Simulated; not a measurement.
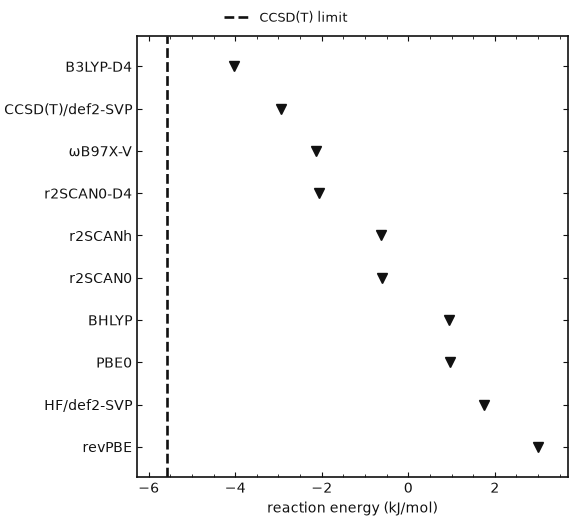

Electronic reaction energy of Si₂H₆O₂ (O[SiH](O)[SiH3]) + CH₄O (CO) → CH₈O₂Si₂ (CO[SiH](O)[SiH3]) + H₂O (O) (SMILES in brackets) at several levels (functionals in def2-TZVPP unless a basis is named), isolated molecules at PBE0-D4 triple-zeta geometries, minima by their frequencies, no zero-point or thermal terms. The line is frozen-core CCSD(T) at the basis limit (MP2 extrapolated from triple and quadruple zeta, plus CCSD(T) less MP2 in a smaller set). No dispersion term is added to r2SCANh, r2SCAN0, BHLYP, PBE0 and revPBE. The distance of CCSD(T)/def2-SVP and HF/def2-SVP to the limit includes basis error.

### Which level comes closest to the line (CCSD(T) limit), and which misses most?

Closest B3LYP-D4 (−4.0 kJ/mol), against −5.6 kJ/mol; farthest revPBE (3.0 kJ/mol).

### Give the values.

```csv
level,kJ/mol,less CCSD(T) limit
B3LYP-D4,−4.0,1.6
CCSD(T)/def2-SVP,−2.9,2.6
ωB97X-V,−2.1,3.5
r2SCAN0-D4,−2.1,3.5
r2SCANh,−0.6,4.9
r2SCAN0,−0.6,5.0
BHLYP,1.0,6.5
PBE0,1.0,6.6
HF/def2-SVP,1.8,7.3
revPBE,3.0,8.6
CCSD(T) limit,−5.6,0.0
```

Known limits of this run: one conformer of each flexible molecule.
